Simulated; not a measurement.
ThS

```xyz
4
Lattice="2.6292 2.6292 0.0000 -3.0250 3.0250 0.0000 0.0000 0.0000 5.7532" Properties=species:S:1:pos:R:3 pbc="T T T"
Th   -0.1979    2.8271    0.0000
Th    0.0000    0.0000    2.8766
S     0.0000    0.0000    0.0000
S    -0.1979    2.8271    2.8766
```

Space group Immm; a generated structure, not necessarily the stable one; built by placing these elements on a known structure type; changed on purpose from its base cell (engineering shear strain xy -0.1400, normal strain along z +0.0175).

The calculation used DFT PBEsol, scalar-relativistic, plane waves, PAW.

The density is the valence pseudo-density of a PAW calculation; it isn't the true density close to the nuclei.

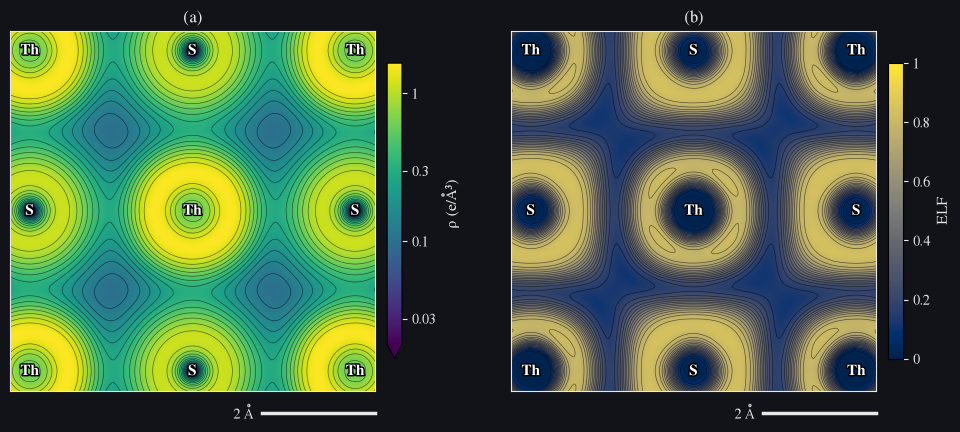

Figure 1. (a) valence electron density; (b) ELF on the (110) plane of the conventional cell.

Read the bonding off the picture.

Answer.
- The plane passes through Th and S nuclei.
- Th–S (2.83 Å): ρ is about 0.32 e/Å³ halfway; the ELF peaks at about 0.85 in the valence shell of S, 0.8 Å from its nucleus, and drops to about 0.20 between the two atoms; no localised pair shows between them.
- Th–S (2.88 Å): ρ is about 0.29 e/Å³ halfway; the ELF peaks at about 0.85 in the valence shell of S, 0.8 Å from its nucleus, and drops to about 0.20 between the two atoms: no shared electron pair shows on this line.
- Between the atoms the lowest density in this plane is 0.1 e/Å³.
- The features right at Th lie inside the PAW spheres, where the map follows smoothed inner orbitals and isn't to be read closely.

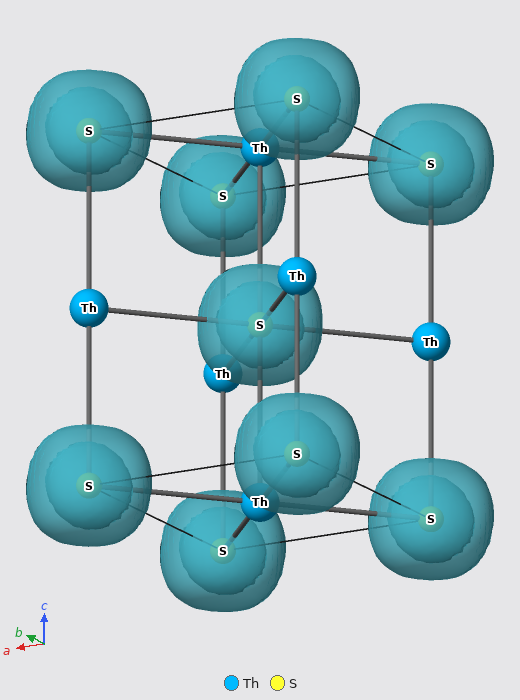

Figure 2. Isosurface of the ELF at 0.8 (cyan), seen at an oblique angle. Only the valence region is drawn (cores and ρ < 0.01 e/Å³ removed). Sticks mark near contacts.

Describe the localisation domains.

Answer. At this value the surface marks out two regions wrapped around S (the valence shell of each), counted in one cell of 4 atoms. Any copies at cell faces, edges or corners count once.

Does the calculation give a band gap?

Answer. It is metallic.

Timing: a run of the PBEsol single point behind this (2 atoms in its input) took 8.6 s (wall time) on 2 threads of Arm Neoverse V2, with a peak memory of 0.51 GiB. The command was `dft run input.yaml --threads 2 --pin off --max-ram 5120MiB --backend cpu --events-out ev --progress --plain --runs-dir out`. The host was shared, and the program was a development build.
